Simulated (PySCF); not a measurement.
## NMR shielding calculation of C₃H₈BBrO

C₃H₈BBrO, SMILES CCB(Br)OC, computed with GIAO PBE0/pcSseg-1 NMR shielding, non-relativistic, gas phase (PySCF 2.14.0).

The geometry comes from this level: GFN2-xTB. It belongs to a series of runs on one base structure; here: constitutional isomer. Figures and captions count atoms from 1; the log counts them from 0 in places.

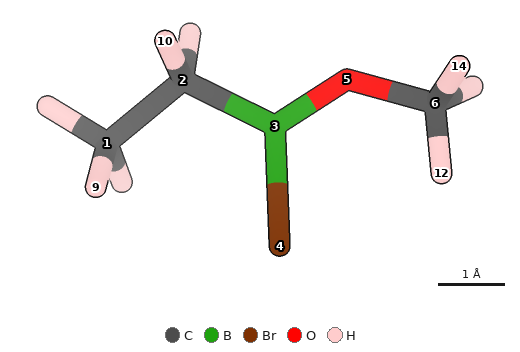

Fig. 1: The structure (stick view, seen at a tilt; atoms are numbered from 1 in the order of the input).

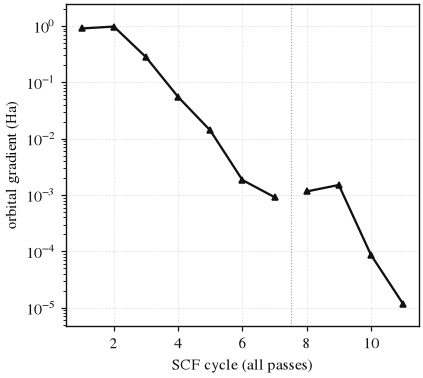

Fig. 2: Convergence of the self-consistent field: orbital gradient against the SCF cycle. The dotted line marks the change from a coarse to the final integration grid. The first 7 cycles use a coarse grid, the final grid takes over at cycle 8, and the field converges after 11 cycles in all.

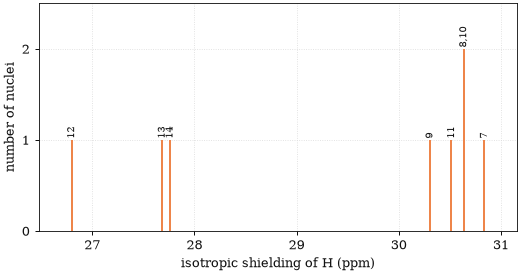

Fig. 3: Isotropic shieldings of the hydrogen nuclei in this fixed geometry, labelled by atom number; shielding grows to the right, so chemical shift grows to the left. The least shielded is H12 (26.8 ppm), the most shielded H7 (30.8 ppm).

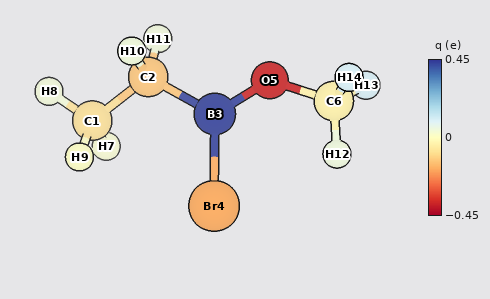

Fig. 4: ESP-fitted charges, as the colour of each atom (ball-and-stick view, seen at a tilt; atoms are numbered from 1 in the order of the input). By element: C −0.14 to −0.04, B +0.43, Br −0.18, O −0.38 and H 0.00 to +0.11 e.

The input that produced these results follows, with the program's output.

The input:
```
{"job": {"kind": "nmr", "xc": "PBE0", "basis": "pcSseg-1"}, "charge": 0, "multiplicity": 1}
C     -2.373995     0.136790     0.241956
C     -1.019074     0.720396     0.652961
B      0.241897    -0.211477     0.371577
Br     0.014007    -2.107686     0.174066
O      1.435474     0.338964     0.293741
C      2.692951    -0.263621     0.093528
H     -2.393614    -0.078520    -0.824643
H     -3.174799     0.838989     0.461900
H     -2.574963    -0.789557     0.776467
H     -1.050717     0.946958     1.724637
H     -0.875090     1.683964     0.157160
H      2.604496    -1.327781    -0.141898
H      3.190326     0.254503    -0.727876
H      3.282423    -0.142394     1.004284
```

The first line tells a small driver script what to run in PySCF; the rest is the geometry in Å.

Run as:
```bash
OMP_NUM_THREADS=1 python <driver script> task.json out
```

What the program printed:
```
coarse grid: 53008 points
cycle   1  E = -2792.5135951133  dE = -6.169e-01  |g| = 9.038e-01  |ddm| = 3.211e+00
cycle   2  E = -2792.4288461536  dE =  8.475e-02  |g| = 9.780e-01  |ddm| = 1.040e+00
cycle   3  E = -2792.5801572792  dE = -1.513e-01  |g| = 2.799e-01  |ddm| = 8.154e-01
cycle   4  E = -2792.5934054902  dE = -1.325e-02  |g| = 5.516e-02  |ddm| = 1.916e-01
cycle   5  E = -2792.5940147068  dE = -6.092e-04  |g| = 1.401e-02  |ddm| = 4.868e-02
cycle   6  E = -2792.5940614047  dE = -4.670e-05  |g| = 1.850e-03  |ddm| = 1.257e-02
cycle   7  E = -2792.5940619930  dE = -5.882e-07  |g| = 9.175e-04  |ddm| = 2.453e-03
final grid: 112096 points
cycle   8  E = -2792.5940815946  dE =  1.224e-07  |g| = 1.159e-03  |ddm| = 2.295e-03
cycle   9  E = -2792.5940813419  dE =  2.527e-07  |g| = 1.509e-03  |ddm| = 2.557e-03
cycle  10  E = -2792.5940819775  dE = -6.356e-07  |g| = 8.690e-05  |ddm| = 1.467e-03
cycle  11  E = -2792.5940819785  dE = -9.668e-10  |g| = 1.172e-05  |ddm| = 6.522e-05
converged SCF energy = -2792.5940819785

GIAO shielding tensors (ppm)
atom      isotropic    diamagn.    paramagn.     s11        s22        s33       span
  0 C      173.984     246.221     -72.236    164.784    174.157    183.013     18.229
  1 C      168.407     252.505     -84.098    160.574    164.183    180.465     19.892
  2 B       55.680     194.143    -138.463     34.251     58.432     74.356     40.105
  3 Br    2463.658    3126.813    -663.155   1871.495   2670.565   2848.913    977.418
  4 O      160.372     394.981    -234.609    -30.007    179.431    331.692    361.699
  5 C      129.113     242.349    -113.237    101.721    104.121    181.497     79.776
  6 H       30.837      30.381       0.456     26.743     29.343     36.424      9.681
  7 H       30.619      28.150       2.469     25.339     28.061     38.457     13.119
  8 H       30.304      29.992       0.312     25.010     31.247     34.656      9.645
  9 H       30.650      31.018      -0.368     26.166     29.196     36.587     10.421
 10 H       30.515      32.488      -1.973     25.201     29.965     36.380     11.179
 11 H       26.797      28.687      -1.890     21.364     27.238     31.789     10.425
 12 H       27.683      27.678       0.005     23.548     25.445     34.057     10.510
 13 H       27.760      27.064       0.695     23.799     25.216     34.264     10.465
```

Results in brief:

| quantity | value |
| --- | --- |
| outcome | converged |
| total energy | −2792.594082 hartree |
| HOMO | −8.12 eV |
| LUMO | 0.15 eV |
| dipole moment | 1.66 D |
| isotropic shielding, C | 129.1 to 174.0 ppm |
| isotropic shielding, B | 55.7 ppm |
| isotropic shielding, Br | 2463.7 ppm |
| isotropic shielding, O | 160.4 ppm |
| isotropic shielding, H | 26.8 to 30.8 ppm |
| hardware | 1 CPU thread, shared host |
| wall time | 56 s |
| peak memory | 0.82 GiB |

Spin–orbit coupling is left out, which matters for the heavy atoms.

Hardware used: one thread of Intel Xeon at 2.5 GHz. The machine was shared with other jobs.
